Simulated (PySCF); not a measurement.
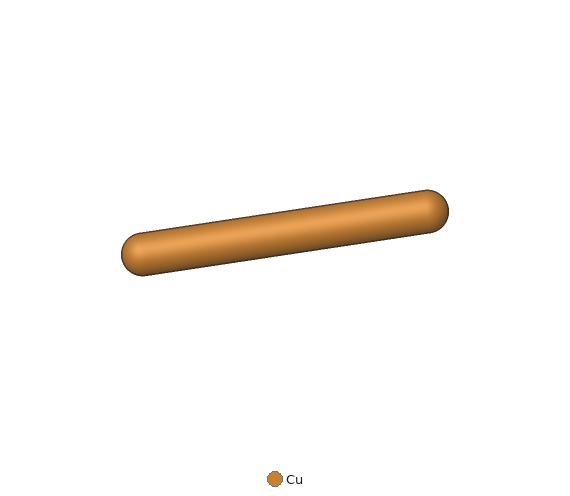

The species is neutral and a spin singlet. The computed structure is the end point of a GFN2-xTB optimisation. No frequency run is at hand to confirm it as a minimum. Properties computed with PBE0/pcSseg-1, gas phase (PySCF 2.14.0).

Estimate the HOMO–LUMO gap.

3.59 eV.

What is the HOMO energy (Kohn–Sham orbital)?

−5.41 eV.

The geometry is semi-empirical. Around Cu such bond lengths and angles can be off by a tenth of an ångström or more and by several degrees, and values that hang on the shape move with them.

Timing: the PBE0/pcSseg-1 NMR shielding run behind this (2 atoms in its input) took 4.3 s (wall time) on one thread (processor not recorded).
